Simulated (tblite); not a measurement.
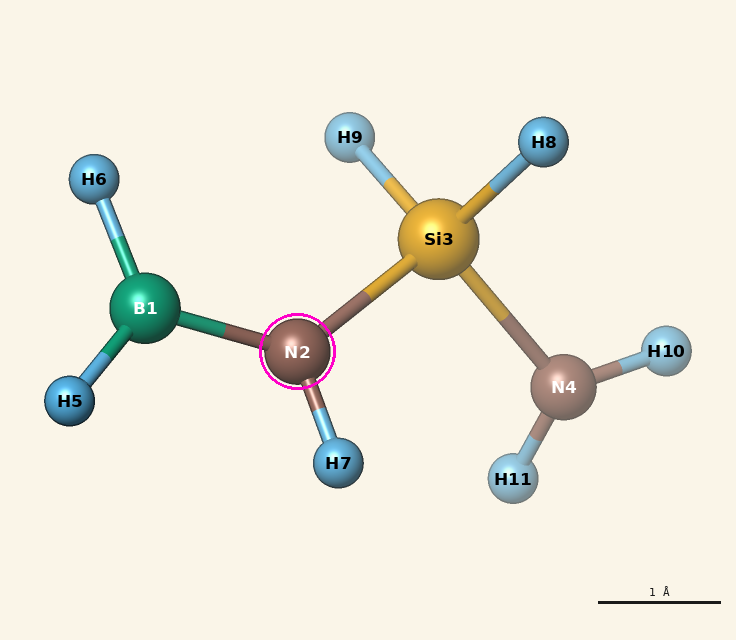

Orthographic view. Depth is shown by fading: the farther an atom, the more it takes the colour of the background. The geometry was computed by an optimisation with GFN2-xTB. A GFN2-xTB frequency run at this geometry shows a minimum.

**Name the neighbours of the circled atom.**

The circled atom is N2; it is bonded to B1, Si3, H7.

**Which two atoms are farthest apart in space?**

H5 and H10, 5.85 Å.

**What is the shortest path along bonds from the circled atom to H11?**

N2–Si3–N4–H11, 3 bonds; through space the two are 2.94 Å apart.

**Which atom is nearest the viewer?**

H5, 1.7 Å in front of the mean position.

The GFN2-xTB harmonic vibrations run behind this (11 atoms in its input) needed 0.18 s on one thread of Arm Neoverse V1, with a peak memory of 0.18 GiB. The host was shared with other jobs, which can slow a run.
